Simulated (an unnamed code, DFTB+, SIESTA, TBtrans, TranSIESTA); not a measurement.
# Green-function transport: H2 in line between two Pt chains (relaxed at zero bias, lead layers held), part 3 of 5

Aim: how much does the transmission of H2 in line between two Pt chains (relaxed at zero bias, lead layers held) hang on the level of theory? The current runs along the third cell vector; the first and last atoms are layers of the leads.

SIESTA 5.4.2, the unnamed code, TranSIESTA 5.4.2, TBtrans 5.4.2 and DFTB+ 25.1; PBE, numerical atomic orbitals (DZP), PseudoDojo norm-conserving files converted to PSML; other levels are named step by step (the session's first sound run).

So far, transmission at the Fermi level: step 3 (the same cell by plane waves) 1.12.

## Step 5: The junction at zero bias, case PBE, DZP

This step: PBE, numerical atomic orbitals (DZP), PseudoDojo norm-conserving files converted to PSML; open system by non-equilibrium Green functions (TranSIESTA 5.4.2).

System of this step: H2 in line between two Pt chains as built, then relaxed. The cell holds 14 atoms: 12 Pt and 2 H. Its edges and angles: a = 9.000 Å, b = 9.000 Å, c = 30.156 Å, α = 90.0°, β = 90.0°, γ = 90.0°. Regions: left electrode layer, 4 atoms (4 Pt); scattering region, 6 atoms (4 Pt and 2 H); right electrode layer, 4 atoms (4 Pt). Vacuum lies along a and b. The structure's axis is c.

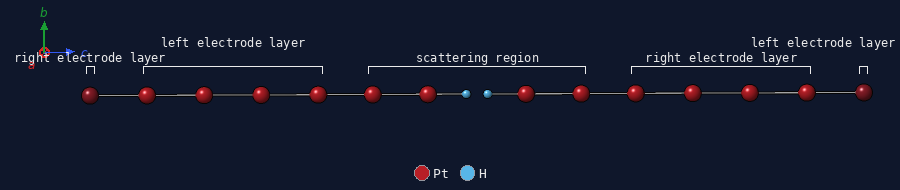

The cell of this step (platinum red, hydrogen blue). Some periodic images of atoms are drawn too.

The scattering region is made self-consistent with the leads attached; the density comes from a contour in the complex plane, and the charge is free to flow in or out.

File DEV.fdf:

```
SystemLabel DEV
NumberOfAtoms 14
NumberOfSpecies 2
%block ChemicalSpeciesLabel
  1 78 Pt
  2 1 H
%endblock ChemicalSpeciesLabel
LatticeConstant 1.0 Ang
%block LatticeVectors
  9.000000 0.000000 0.000000
  0.000000 9.000000 0.000000
  0.000000 0.000000 30.155600
%endblock LatticeVectors
AtomicCoordinatesFormat Ang
%block AtomicCoordinatesAndAtomicSpecies
  4.500000 4.500000 1.200000 1
  4.500000 4.500000 3.600000 1
  4.500000 4.500000 6.000000 1
  4.500000 4.500000 8.400000 1
  4.500000 4.500000 10.693250 1
  4.500000 4.500000 13.014258 1
  4.500000 4.500000 14.631055 2
  4.500000 4.500000 15.524544 2
  4.500000 4.500000 17.141341 1
  4.500000 4.500000 19.462328 1
  4.500000 4.500000 21.755600 1
  4.500000 4.500000 24.155600 1
  4.500000 4.500000 26.555600 1
  4.500000 4.500000 28.955600 1
%endblock AtomicCoordinatesAndAtomicSpecies
XC.Functional GGA
XC.Authors PBE
PAO.BasisSize DZP
PAO.EnergyShift 0.01 Ry
PAO.SplitNorm 0.15
Mesh.Cutoff 300 Ry
ElectronicTemperature 300 K
Spin non-polarized
MaxSCFIterations 200
SCF.MustConverge true
SCF.DM.Tolerance 0.002
SCF.H.Tolerance 0.03 eV
TS.SCF.DM.Tolerance 0.0001
TS.SCF.H.Tolerance 2.205e-04 Ry
SCF.Mixer.Method Pulay
SCF.Mixer.Weight 0.1
SCF.Mixer.History 10
WriteMullikenPop 1
%block kgrid.MonkhorstPack
  1 0 0 0.0
  0 1 0 0.0
  0 0 5 0.0
%endblock kgrid.MonkhorstPack
%block TS.Elecs
  Left
  Right
%endblock TS.Elecs
%block TS.Elec.Left
  HS ELEC.TSHS
  chemical-potential Left
  semi-inf-direction -A3
  electrode-position 1
  bulk true
  Eta 0.0001 eV
  Out-of-core true
  tbt.Out-of-core false
%endblock TS.Elec.Left
%block TS.Elec.Right
  HS ELEC.TSHS
  chemical-potential Right
  semi-inf-direction +A3
  electrode-position end -1
  bulk true
  Eta 0.0001 eV
  Out-of-core true
  tbt.Out-of-core false
%endblock TS.Elec.Right
%block TS.ChemPots
  Left
  Right
%endblock TS.ChemPots
%block TS.ChemPot.Left
  mu V/2
  contour.eq
    begin
      C-Left
      T-Left
    end
%endblock TS.ChemPot.Left
%block TS.Contour.C-Left
  part circle
  from -120.0 eV + V/2 to -10 kT + V/2
  points 40
  method g-legendre
%endblock TS.Contour.C-Left
%block TS.Contour.T-Left
  part tail
  from prev to inf
  points 10
  method g-fermi
%endblock TS.Contour.T-Left
%block TS.ChemPot.Right
  mu -V/2
  contour.eq
    begin
      C-Right
      T-Right
    end
%endblock TS.ChemPot.Right
%block TS.Contour.C-Right
  part circle
  from -120.0 eV - V/2 to -10 kT - V/2
  points 40
  method g-legendre
%endblock TS.Contour.C-Right
%block TS.Contour.T-Right
  part tail
  from prev to inf
  points 10
  method g-fermi
%endblock TS.Contour.T-Right
TS.Elecs.Neglect.Principal true
TS.Contours.Eq.Pole 2.5 eV
%block TS.Contours.nEq
  neq
%endblock TS.Contours.nEq
%block TS.Contour.nEq.neq
  part line
  from -|V|/2 - 5 kT to |V|/2 + 5 kT
  delta 0.02 eV
  method mid-rule
%endblock TS.Contour.nEq.neq
Diag.ParallelOverK true
SaveElectrostaticPotential true
DM.UseSaveDM true
SolutionMethod transiesta
TS.Voltage 0 eV
TS.SCF.dQ.Converge false
TS.Contours.nEq.Eta 0.005 eV
```

Command:

```
$ OMP_NUM_THREADS=1 siesta DEV.fdf > dzp.scf0.out
```

The program printed:

```text
[set-up: chosen lines alone; mixer, timer, moment and ruler lines and repeats of a warning are left out throughout]
                           *  WELCOME TO SIESTA  *
reinit: Reading from file DEV.fdf
reinit: System Label: DEV
Semicore shell(s) with  8 electrons included in the valence for Pt
# WARNING: This information might be incomplete!
siesta: System type = chain
initatomlists: Number of atoms, orbitals, and projectors:     14   238   394
redata: Spin configuration                          = none
redata: Mesh Cutoff                                 =   300.0000 Ry
redata: Max. number of SCF Iter                     =      200
Total number of electrons:   218.000000
siesta: k-grid: Number of k-points = 3
ts: Voltage                                         =    0.0000 Volts
ts: Electronic temperature                          =  300.000000 K
ts: Solution method                                 =    BTD
ts:           >> Electrodes <<
ts: >> Left
ts:   Semi-infinite direction for electrode         = negative wrt. E3
ts:   Chemical shift                                =    0.000000 eV
ts:   Electronic temperature                        =  300.000000 K
ts:   Bulk H, S in electrode region                 =    T
ts: >> Right
ts:   Semi-infinite direction for electrode         = positive wrt. E3
ts:   Chemical shift                                =    0.000000 eV
ts:   Electronic temperature                        =  300.000000 K
ts:   Bulk H, S in electrode region                 =    T
ts:            >> Residual contour <<
ts:    Number of poles                              =   16
ts:          >> Equilibrium contour <<
 Left principal cell is perfect!
 Right principal cell is perfect!
Attempting to read DM, EDM from TSDE file... Failed...
Attempting to read DM from file... Failed...
transiesta: Initialization run using siesta
InitMesh: MESH = 96 x 96 x 320 = 2949120
InitMesh: Mesh cutoff (required, used) =   300.000   311.219 Ry
[...]
iscf     Eharris(eV)        E_KS(eV)     FreeEng(eV)     dDmax    Ef(eV) dHmax(eV)
   scf:    1   -42393.709584   -42549.749264   -42549.784424  1.848164 -1.608117 20.382845
   scf:    2   -42466.755096   -42544.367809   -42544.513422  0.709862 -2.216729 50.310458
   scf:    3   -42573.621541   -42559.844021   -42559.954803  0.142772 -2.288194 42.451284
   scf:    4   -40554.342101   -41832.108265   -41832.188307  2.409549 -3.964908166.495317
   scf:    5   -42740.622202   -42361.021842   -42361.168369  1.016795 -4.273583 94.101094
   scf:    6   -42403.763563   -42383.630352   -42383.794811  0.270865 -4.340844 92.088426
   scf:    7   -42522.037974   -42608.081513   -42608.146449  1.230043 -5.500181 18.895640
   scf:    8   -42610.482250   -42609.952967   -42610.021311  0.106041 -5.461262 14.956954
   scf:    9   -42615.205637   -42613.476672   -42613.561568  0.090056 -5.304787  8.037854
   scf:   10   -42614.965349   -42614.453824   -42614.541438  0.064537 -5.268094  7.245099
   scf:   11   -42614.503350   -42614.512147   -42614.600963  0.025326 -5.247207  6.854731
   scf:   12   -42615.036847   -42614.800473   -42614.889230  0.016038 -5.241179  6.068990
   scf:   13   -42616.003174   -42615.564850   -42615.652452  0.055960 -5.223687  2.543006
   scf:   14   -42615.525104   -42615.686063   -42615.774657  0.039767 -5.198474  1.012858
   scf:   15   -42615.593120   -42615.648955   -42615.736896  0.011128 -5.193824  1.718638
   scf:   16   -42615.744875   -42615.723008   -42615.811091  0.025669 -5.199550  0.364740
   scf:   17   -42615.726088   -42615.725723   -42615.814098  0.004371 -5.202660  0.070194
   scf:   18   -42615.725676   -42615.725791   -42615.814619  0.002724 -5.203166  0.049523
   scf:   19   -42615.725456   -42615.725678   -42615.814712  0.001037 -5.203888  0.047651
   scf:   20   -42615.725537   -42615.725644   -42615.814741  0.000645 -5.204850  0.026968
SCF Convergence by DM+H criterion
max |DM_out - DM_in|         :     0.0006453605
max |H_out - H_in|      (eV) :     0.0269678914
SCF cycle converged after 20 iterations
[...]
*  WELCOME TO TRANSIESTA  *
[...]
transiesta: Charge distribution, target =    218.00000
Total charge                  [Q]  :    218.00000
Device                        [D]  :     73.14894
Left                          [E1] :    71.19153
Left                 / device [C1] :     0.85638
Right                         [E2] :    71.19014
Right                / device [C2] :     0.85632
Other                         [O]  :      0.75670
Excess charge                [dQ]  :  4.83169E-13
ts-q:         D        E1        C1        E2        C2         dQ
ts-q:    73.419    71.192     0.715    71.190     0.717 -0.104E-01
[...]
iscf     Eharris(eV)        E_KS(eV)     FreeEng(eV)     dDmax    Ef(eV) dHmax(eV)
ts-scf:    1   -52497.904213   -52492.328560   -52492.328560  0.278842 -5.204850  2.230655
ts-q:    74.459    71.192     0.679    71.190     0.677  0.954E+00
ts-scf:    2   -52490.578358   -52493.691354   -52493.691354  0.122583 -5.204850  7.617137
ts-q:    73.710    71.192     0.689    71.190     0.689  0.226E+00
ts-scf:    3   -52486.922725   -52490.823435   -52490.823435  0.075868 -5.204850  1.529372
ts-q:    73.616    71.192     0.661    71.190     0.665  0.807E-01
ts-scf:    4   -52483.337730   -52487.134761   -52487.134761  0.033812 -5.204850  0.933896
ts-q:    73.580    71.192     0.657    71.190     0.657  0.320E-01
ts-scf:    5   -52485.003351   -52486.100883   -52486.100883  0.019767 -5.204850  0.263992
ts-q:    73.570    71.192     0.655    71.190     0.655  0.186E-01
ts-scf:    6   -52485.057793   -52485.581700   -52485.581700  0.007983 -5.204850  0.228093
ts-q:    73.562    71.192     0.673    71.190     0.673  0.464E-01
ts-scf:    7   -52487.528531   -52486.555382   -52486.555382  0.021332 -5.204850  0.101989
ts-q:    73.533    71.192     0.669    71.190     0.669  0.921E-02
ts-scf:    8   -52485.323766   -52485.943835   -52485.943835  0.005754 -5.204850  0.177219
ts-q:    73.537    71.192     0.670    71.190     0.670  0.153E-01
ts-scf:    9   -52486.220498   -52486.081717   -52486.081717  0.000616 -5.204850  0.129031
ts-q:    73.552    71.192     0.674    71.190     0.675  0.397E-01
ts-scf:   10   -52487.307497   -52486.693792   -52486.693792  0.002823 -5.204850  0.064056
ts-q:    73.548    71.192     0.673    71.190     0.674  0.337E-01
ts-scf:   11   -52486.450772   -52486.572679   -52486.572679  0.000841 -5.204850  0.019243
ts-q:    73.544    71.192     0.673    71.190     0.673  0.285E-01
ts-scf:   12   -52486.407983   -52486.490705   -52486.490705  0.000552 -5.204850  0.030606
ts-q:    73.546    71.192     0.673    71.190     0.674  0.316E-01
ts-scf:   13   -52486.579603   -52486.534964   -52486.534964  0.000351 -5.204850  0.001081
ts-q:    73.547    71.192     0.673    71.190     0.674  0.319E-01
ts-scf:   14   -52486.545082   -52486.540008   -52486.540008  0.000049 -5.204850  0.000816
SCF Convergence by DM+H criterion
max |DM_out - DM_in|         :     0.0000490500
max |H_out - H_in|      (eV) :     0.0008155884
     Q(TS) - Q(dev)          :     0.0318746503
SCF cycle converged after 14 iterations
[...]
siesta: E_KS(eV) =           -42616.1895
[...]
Max    7.249087    constrained
[...]
Max    7.249087    constrained
[...]
transiesta: Charge distribution, target =    218.00000
Total charge                  [Q]  :    218.03187
Device                        [D]  :     73.54661
Left                          [E1] :    71.19153
Left                 / device [C1] :     0.67328
Right                         [E2] :    71.19014
Right                / device [C2] :     0.67362
Other                         [O]  :      0.75670
Excess charge                [dQ]  :  3.18747E-02
[...]
siesta: Final energy (eV):
siesta:  Band Struct. =   -7395.720773
siesta:       Kinetic =   12254.413572
siesta:       Hartree =   31173.905462
siesta:         Edftu =       0.000000
siesta:       Eso     =       0.000000
siesta:    Ext. field =       0.000000
siesta:         Exch. =   -7303.989940
siesta:         Corr. =    -455.541678
siesta:     Bulk bias =       0.000000
siesta:   Exch.-corr. =   -7759.531618
siesta:  Ion-electron =  -76439.062785
siesta:       Ion-ion =   -1845.914109
siesta:       Ekinion =       0.000000
siesta: D3 dispersion =       0.000000
siesta:         Total =  -42616.189478
ts:         E-dN  =       0.000000
ts:     Band Stru =   -2494.983560
ts:       Kinetic =    4115.522168
ts:      Ion-elec =  -78170.521910
ts:         Total =  -52486.540008
siesta:         Fermi =      -5.204850
siesta: Atomic forces (eV/Ang):
siesta:      1    0.000000   -0.000000    0.016556
siesta:      2   -0.000000   -0.000000    0.105841
siesta:      3    0.000000    0.000000    0.525928
siesta:      4   -0.000000    0.000000    5.100848
siesta:      5   -0.000000   -0.000000   -7.248205
siesta:      6    0.000000    0.000000   -0.257857
siesta:      7    0.000000    0.000000    0.117356
siesta:      8   -0.000000   -0.000000   -0.117461
siesta:      9   -0.000000    0.000000    0.257409
siesta:     10    0.000000   -0.000000    7.249087
siesta:     11    0.000000    0.000000   -5.096083
siesta:     12   -0.000000    0.000000   -0.524144
siesta:     13    0.000000   -0.000000   -0.108847
siesta:     14   -0.000000    0.000000   -0.020420
siesta: ----------------------------------------
siesta:    Tot    0.000000    0.000000    0.000008
[...]
WARNING: BASIS_ENTHALPY and BASIS_HARRIS_ENTHALPY files are deprecated. They will be removed in future releases.
[...]
Mulliken Atomic Populations:
Atom #   charge [q] valence [e]  Species
     1    -0.003527   18.003527  Pt
     2    -0.001224   18.001224  Pt
     3     0.007946   17.992054  Pt
     4     0.090288   17.909712  Pt
     5    -0.063878   18.063878  Pt
     6     0.117320   17.882680  Pt
     7    -0.163250    1.163250  H
     8    -0.163232    1.163232  H
     9     0.117244   17.882756  Pt
    10    -0.064268   18.064268  Pt
    11     0.090254   17.909746  Pt
    12     0.008642   17.991358  Pt
    13    -0.000740   18.000740  Pt
    14    -0.003449   18.003449  Pt
--------------------
 Total    -0.031875
[...]
dhscf: Vacuum level (max, mean) =    0.181026    0.064732 eV
[...]
InitMesh               1       0.031       0.031     0.05
[...]
Job completed
Job completed
```

This step gave:

```yaml
orbitals: 238
excess_charge_of_the_open_region: 0.0319 e
```

The open region is not held to a fixed charge; it ends 0.032 electron over neutrality, which can shift levels.

## Step 6: Transmission at zero bias, case PBE, DZP

This step: PBE, numerical atomic orbitals (DZP), PseudoDojo norm-conserving files converted to PSML; open system by non-equilibrium Green functions (TBtrans 5.4.2).

With the Hamiltonian fixed, the transmission follows on an energy grid along the real axis; no further self-consistency is needed.

File TBT.fdf:

```
TS.Voltage 0 eV
%block TBT.k
  1 0 0 0.0
  0 1 0 0.0
  0 0 1 0.0
%endblock TBT.k
%block TBT.Contour.line
  from -2.0125 eV to 2.0125 eV
  delta 0.025 eV
  method mid-rule
%endblock TBT.Contour.line
TBT.T.Bulk true
TBT.DOS.Gf true
TBT.T.Eig 3
TBT.Elecs.Eta 0.0001 eV
TBT.DOS.A true
TBT.Current.Orb true
%include DEV.fdf
```

Command:

```
$ OMP_NUM_THREADS=1 tbtrans TBT.fdf > dzp.tbt0.out
```

The program printed:

```text
[set-up: chosen lines alone; mixer, timer, moment and ruler lines and repeats of a warning are left out throughout]
                           *  WELCOME TO TBtrans  *
reinit: Reading from file TBT.fdf
reinit: System Label: DEV
tbt: Number of transport k-points = 1
tbt: Electronic temperature (reference)             =  300.0000 K
tbt: No applied bias
tbt:           >> Electrodes <<
tbt: >> Left
tbt:   Chemical shift                               =    0.000000 eV
tbt:   Electronic temperature                       =  300.000000 K
tbt:   Electrode self-energy imaginary Eta          =  0.1000E-03 eV
tbt: >> Right
tbt:   Chemical shift                               =    0.000000 eV
tbt:   Electronic temperature                       =  300.000000 K
tbt:   Electrode self-energy imaginary Eta          =  0.1000E-03 eV
ts:              >> TBtrans contour <<
 Left principal cell is perfect!
 Right principal cell is perfect!
Region (6): [A]-device
  [ 5 -- 10 ]
  [ 1 -- 4 ]
  [ 5 -- 6 ]
  [ 11 -- 14 ]
  [ 9 -- 10 ]
Region (3): [TRI] device region
tbt: Estimated file size of DEV.TBT.nc: 3.527 MB
[...]
Currents (ensure entire Fermi function window):
Left -> Right, V [V] / I [A]:  0.00000     V /  0.00000     A
Left -> Right, V [V] / P [W]:  0.00000     V /  0.00000     W
```

This step gave:

| Item | Value |
| --- | --- |
| transmission at the Fermi level | 0.9400 |
| open channels of the lead | 3.998 |
| conductance | 0.9412 G₀ |
| thermopower | -1.922 μV/K |

One spin. Table of transmission by energy, zero at the Fermi level:

```csv
energy (eV),transmission
-2.0000,1.00
-1.7500,1.03
-1.5000,1.04
-1.2500,1.04
-1.1500,1.04
-1.0000,1.04
-0.7500,1.01
-0.5000,0.949
-0.2500,0.911
0.0000,0.940
0.2500,1.05
0.3000,1.09
0.5000,0.805
0.7000,1.07
0.7500,0.851
1.0000,0.936
1.2500,0.978
1.5000,0.995
1.7500,1.000
2.0000,0.999
```

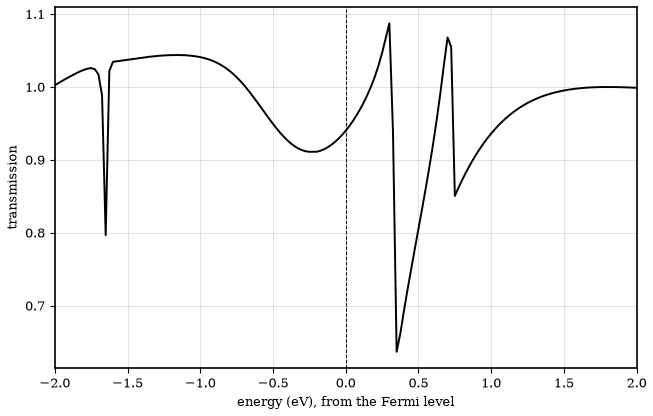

Transmission, plotted against energy.

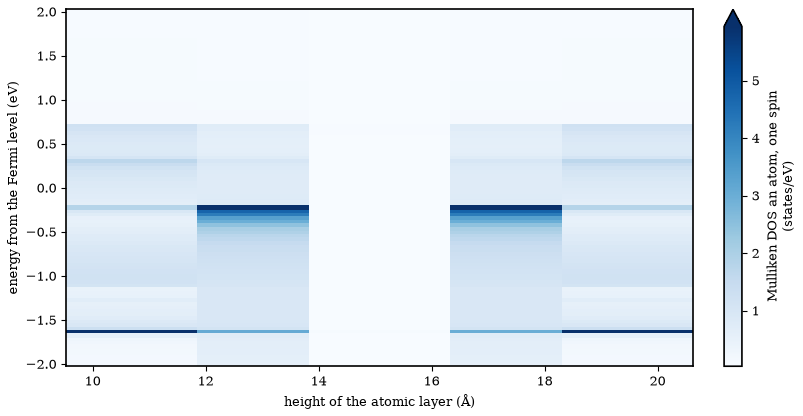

Mulliken DOS an atom, one spin over height of the atomic layer and energy from the Fermi level.

One spin. Table of open channels of the lead by energy, zero at the Fermi level:

```csv
energy (eV),open channels of the lead
-2.0000,3.00
-1.7500,3.00
-1.5000,4.00
-1.2500,4.00
-1.0000,5.99
-0.7500,5.99
-0.5000,5.99
-0.2500,5.99
0.0000,4.00
0.2500,4.00
0.5000,3.00
0.7500,1.000
1.0000,1.000
1.2500,1.000
1.5000,1.000
1.7500,1.000
2.0000,1.000
```

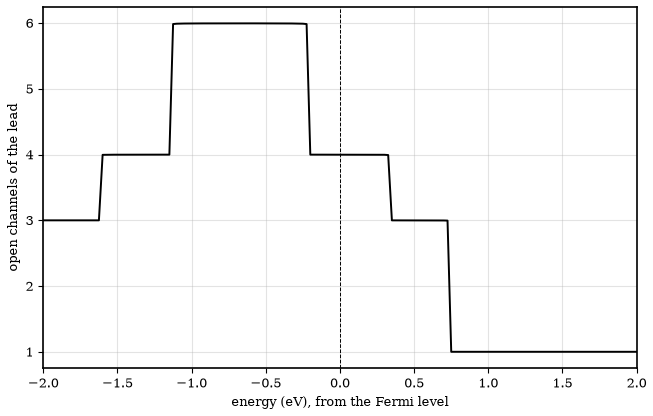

Open channels of the lead against energy.

The density of states, device has structure finer than the step of the table below, so its rows give means over 0.2 eV, whole bins alone (the curve runs from -2 to 2 eV). Peaks (eV: height): -1.62: 21.7, -0.23: 15.6, 0.33: 8.14.

One spin; device region. The density of states, device by energy, zero at the Fermi level; means over each step:

```csv
energy (eV),"density of states, device (states/eV)"
-1.8,1.79
-1.6,6.17
-1.4,3.22
-1.2,3.23
-1.0,4.66
-0.8,4.67
-0.6,4.91
-0.4,6.91
-0.2,7.81
0.0,3.22
0.2,4.04
0.4,3.86
0.6,3.41
0.8,1.18
1.0,0.458
1.2,0.413
1.4,0.381
1.6,0.358
1.8,0.341
```

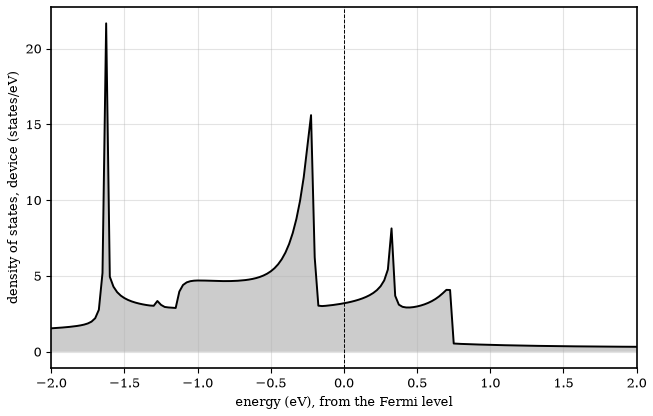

Density of states, device, plotted against energy.

Table of eigenchannel transmission by energy, zero at the Fermi level:

```csv
energy (eV),channel 1,channel 2,channel 3
-2.000,0.986,0.00799,0.00799
-1.500,1.000,0.0185,0.0185
-1.000,0.994,0.0226,0.0226
-0.500,0.900,0.0215,0.0215
0.000,0.884,0.0247,0.0247
0.500,0.698,0.0535,0.0535
1.000,0.936,1.6e-10,1.6e-10
1.500,0.995,5.2e-12,5.2e-12
2.000,0.999,1.4e-12,1.4e-12
```

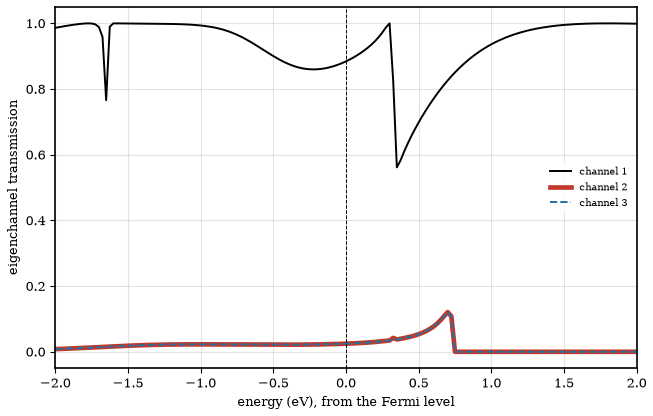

Eigenchannel transmission against energy.

The conductance is 0.941 G0. The largest eigenchannels at the Fermi level pass 0.88, 0.025 and 0.025. By hand: With G0 = 2e²/h = 77.48 µS, G = 0.941 × 77.48 µS = 72.9 µS, a resistance of 13.7 kΩ. Mott's formula S = −(π²k²T/3e) d ln T/dE has the factor 7.33 µV/K × eV at 300 K; T(−0.05 eV) = 0.9290 and T(+0.05 eV) = 0.9536 give a slope of 0.261 per eV and S ≈ -1.91 µV/K, against -1.92 from the full integral.

## Step 7: The junction at zero bias, case basis SZ

This step: PBE, numerical atomic orbitals (SZ), PseudoDojo norm-conserving files converted to PSML; open system by non-equilibrium Green functions (TranSIESTA 5.4.2).

Changed here: basis SZ. A smaller basis is cheaper as a rule and a larger one more complete; the conductance shows what that is worth. The electrode was run again at this level first.

Edit DEV.fdf of step 5 so:

```diff
@@ -32,3 +32,3 @@
 XC.Authors PBE
-PAO.BasisSize DZP
+PAO.BasisSize SZ
 PAO.EnergyShift 0.01 Ry
```

Command:

```
$ OMP_NUM_THREADS=1 siesta DEV.fdf > szp.scf0.out
```

The program printed:

```text
[...]
initatomlists: Number of atoms, orbitals, and projectors:     14   122   394
siesta: k-grid: Number of k-points = 3
ts: Voltage                                         =    0.0000 Volts
Attempting to read DM, EDM from TSDE file... Failed...
Attempting to read DM from file... Failed...
InitMesh: MESH = 96 x 96 x 320 = 2949120
[...]
iscf     Eharris(eV)        E_KS(eV)     FreeEng(eV)     dDmax    Ef(eV) dHmax(eV)
[...]
ts-scf:    9   -52698.243639   -52698.284410   -52698.284410  0.002661 -2.756055  0.083103
[...]
ts-q:    73.576    71.668     0.396    71.668     0.396  0.320E-01
ts-scf:   12   -52698.297606   -52698.298952   -52698.298952  0.000093 -2.756055  0.001957
[...]
SCF Convergence by DM+H criterion
max |DM_out - DM_in|         :     0.0000933326
max |H_out - H_in|      (eV) :     0.0019565326
     Q(TS) - Q(dev)          :     0.0319826779
SCF cycle converged after 12 iterations
Total charge                  [Q]  :    218.03198
Excess charge                [dQ]  :  3.19827E-02
siesta:         Total =  -42594.225899
siesta:         Fermi =      -2.756055
dhscf: Vacuum level (max, mean) =    0.272815    0.181076 eV
Job completed
```

This step gave:

```
orbitals                         : 122
excess charge of the open region : 0.032 e
```

The open region is not held to a fixed charge; it ends 0.032 electron over neutrality, which can shift levels. The largest force on an atom between the electrode layers and over 3 Å from them is 2.3 eV/Å.

(Continued in part 4 of 5.)

[Logs are printed without paths, hosts, clocks, repeated set-up lines and the standing remarks that a program may print on its own settings, such as how far it seeks lower states.]

[Hosts, paths, dates, database ids (printed as entryN), source tags and the programs' standing remarks are cut or masked in the printed files.]

[The hand estimate by Mott's formula is printed only where it lies within 25 % of the full integral.]
